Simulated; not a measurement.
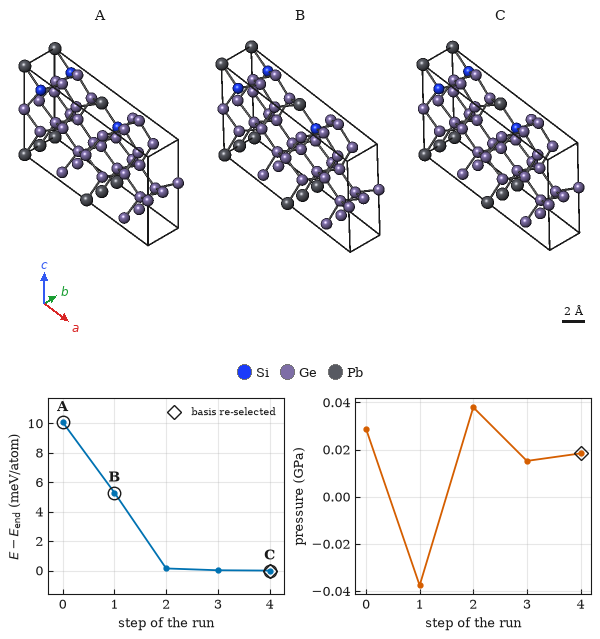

Frames of a relaxation of a crystal of SiGe₁₃Pb₂ (a generated structure, set up in P1) (coarse preliminary run), marked on the history of the run. The picture is a ball-and-stick view of the larger cell on standard axes (2 times the calculation's cell), seen slightly off an axis.

Case: elements placed on the diamond lattice at random, relaxed further on a centred mesh.

The calculation used DFT PBE, scalar-relativistic, plane waves, PAW. (plane-wave cutoff 420 eV; k-point mesh 3 × 3 × 3; occupations gaussian; smearing width 0.1 eV; no spin polarisation; cell and atoms relaxed; force threshold 0.04 eV/Å; at most 25 steps)

What happens along the run?

The atom that moves furthest relative to the cell is the Si atom (0.060 Å along [−1 0 1]). By element the largest moves are Si 0.060 Å, Ge 0.055 Å, Pb 0.024 Å. The drawn cell changes as follows: a 14.274 → 14.645 Å (+2.6 %), b 8.351 → 8.238 Å (−1.4 %), c 8.281 → 8.435 Å (+1.9 %), β 122.7° → 125.1°; the volume changes by +0.3 %. Some distances before and after: Ge–Ge 2.558 → 2.584 Å, Pb–Si 2.651 → 2.670 Å, Ge–Ge 2.509 → 2.526 Å, Ge–Pb 2.682 → 2.699 Å. Among the angles between lasting bonds that change: Ge–Si–Pb 103.9° → 107.4°, Ge–Ge–Ge 100.0° → 103.4°, Si–Ge–Ge 102.0° → 105.2°. Within 0.06 Å the space group is Cm at the start and Cm at the end; at a tighter tolerance small leftover displacements or strains of the cell lower it. The energy falls by 10.1 meV per atom in 3 accepted moves (4 points after the start). Largest force component: 0.19 eV/Å at the start, 0.026 eV/Å at the end. Pressure: 0.03 GPa at the start and 0.02 GPa at the end. The SCF was repeated once at an unchanged geometry on a basis and grid sized afresh for the cell, which shifted the energy by less than 0.05 meV per atom at most. The run took 2.3 min on 4 threads of Arm Neoverse V2 (shared host), peak memory 1.6 GiB. From step 0 to 1: Ge atoms move most (0.11 Å), volume +0.4 %, energy −4.8 meV per atom. From step 1 to 4: Ge atoms move most (0.07 Å), volume −0.1 %, energy −5.3 meV per atom.
